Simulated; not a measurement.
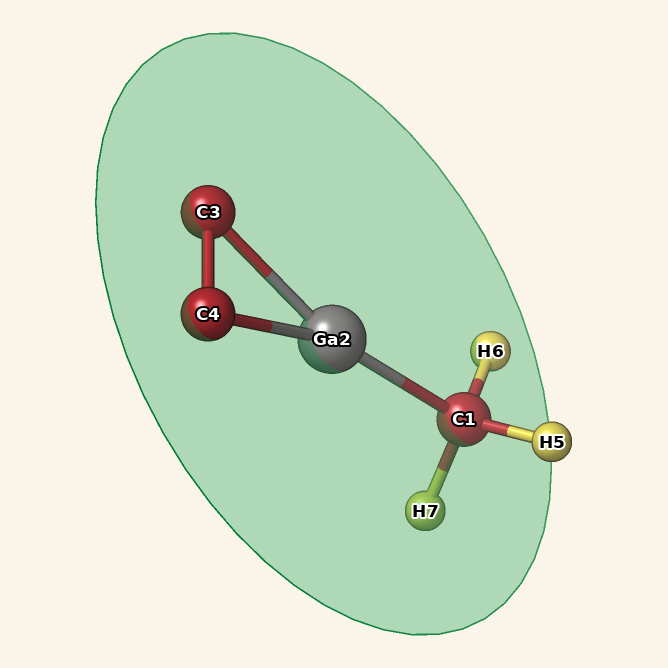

A disc through the centre of mass is drawn in. Depth is shown by fading: the farther an atom, the more it takes the colour of the background. The computed structure is the end point of a PBE-D4/def2-SVP optimisation. No frequency run is at hand to confirm it as a minimum.

### Is the plane of the disc a mirror plane of the structure?

Yes. The reflection leaves C1, Ga2, C3, C4, H6 in place and moves H5 ↔ H7. The point group is Cs.

A run of the calculation behind this (7 atoms in its input) took 13 s of wall time on 2 threads of Intel Xeon Platinum 8259CL. The host was shared with other jobs. The program was a development build.
